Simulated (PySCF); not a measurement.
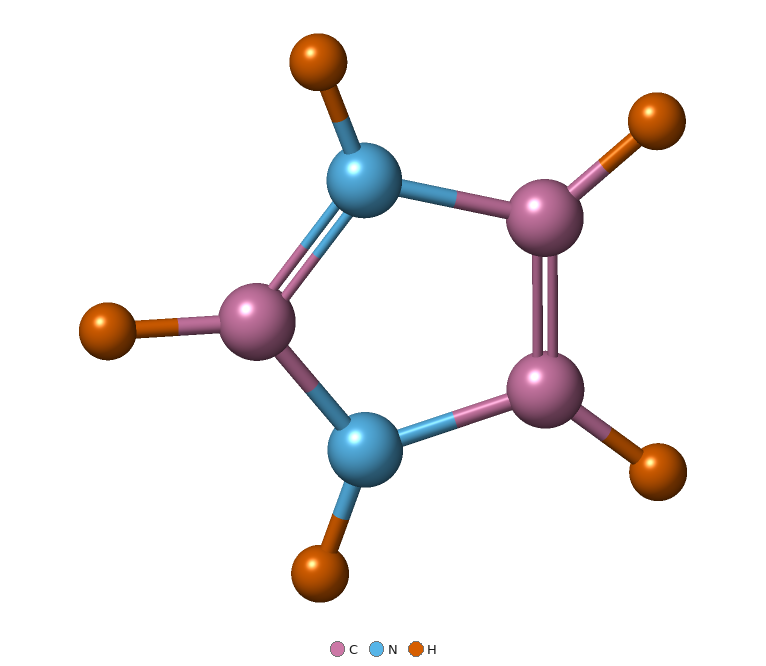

The picture comes from a calculation with PySCF.

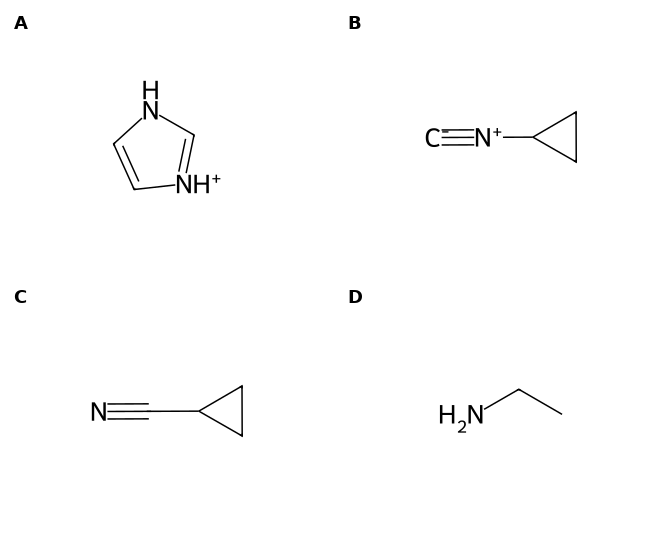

### The first picture shows one of the molecules drawn in the second. Which?

A, `c1c[nH+]c[nH]1`.

Cost: 4 timed runs behind this (inputs of 10 atoms) took 18 to 31 s of wall time each, on one thread of various Arm Neoverse and Intel Xeon processors. The hosts were shared, so the times are rough.
